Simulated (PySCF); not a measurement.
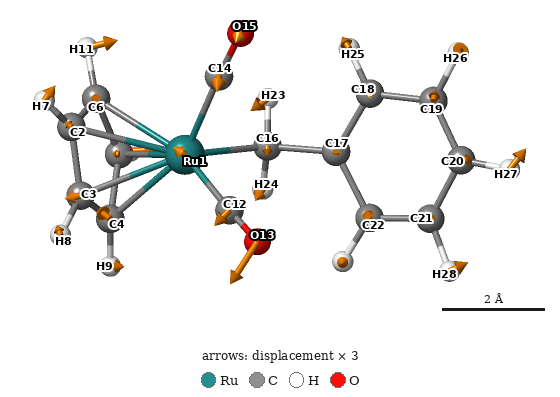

This is a relaxation of C$_{14}$H$_{12}$O$_{2}$Ru. The starting structure is drawn; orange arrows show the displacements, 3 times their true length. The two geometries are superimposed by the best rigid fit.

A ball-and-stick model, seen face on.

The start comes from GFN2-xTB. Its atoms were then displaced at random by about 0.03 Å.

Theory: PySCF, PBE0-D3(BJ)/def2-SVP geometry optimisation, gas phase. 

### Which element moves most?

Oxygen: up to 0.33 Å, against 0.21 Å for hydrogen.

### Describe the change and its energy.

After 18 geometry steps the energy has fallen by 218.7 kJ/mol. An O atom moves most after the best rigid fit: 0.33 Å. By element the largest moves are O 0.33 Å, H 0.21 Å, C 0.16 Å, Ru 0.10 Å. Near-neighbour distances that change, for instance: C–H 0.989 → 1.094 Å, C–C 1.526 → 1.422 Å, C–H 1.190 → 1.089 Å, C–C 1.304 → 1.394 Å. Bond angles that change, for instance: Ru–C–H 136.5° → 124.0°, Ru–C–H 136.0° → 123.8°, Ru–C–H 133.2° → 121.5°. The run took 11 min on 2 threads of Intel(R) Xeon(R) 6975P-C, with other jobs on the host.
